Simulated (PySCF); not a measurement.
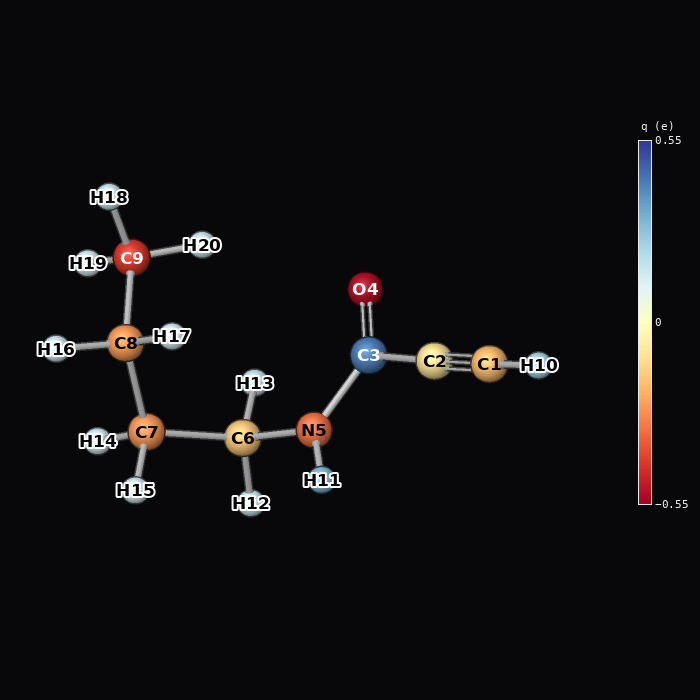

Atoms are coloured by their IAO charges. The computed structure is the end point of a PBE0-D3(BJ)/def2-SVP optimisation. No frequency run is at hand to confirm it as a minimum. Level of theory: PBE0/pcSseg-1 in chloroform (IEF-PCM) (PySCF 2.14.0).

**Which atom carries the highest charge (most positive or least negative)?**

C3 (0.42 e).

**And the lowest?**

O4 (−0.52 e).

Give the IAO charges atom by atom.

```json
{"atom": "C1", "value (e)": "−0.19"}
{"atom": "C2", "value (e)": "−0.09"}
{"atom": "C3", "value (e)": "0.42"}
{"atom": "O4", "value (e)": "−0.52"}
{"atom": "N5", "value (e)": "−0.32"}
{"atom": "C6", "value (e)": "−0.16"}
{"atom": "C7", "value (e)": "−0.26"}
{"atom": "C8", "value (e)": "−0.25"}
{"atom": "C9", "value (e)": "−0.42"}
{"atom": "H10", "value (e)": "0.23"}
{"atom": "H11", "value (e)": "0.29"}
{"atom": "H12", "value (e)": "0.15"}
{"atom": "H13", "value (e)": "0.16"}
{"atom": "H14", "value (e)": "0.14"}
{"atom": "H15", "value (e)": "0.13"}
{"atom": "H16", "value (e)": "0.13"}
{"atom": "H17", "value (e)": "0.13"}
{"atom": "H18", "value (e)": "0.14"}
{"atom": "H19", "value (e)": "0.13"}
{"atom": "H20", "value (e)": "0.14"}
```

The PBE0/pcSseg-1 NMR shielding run behind this (20 atoms in its input) took 1.8 min of wall time on one thread (processor not recorded).
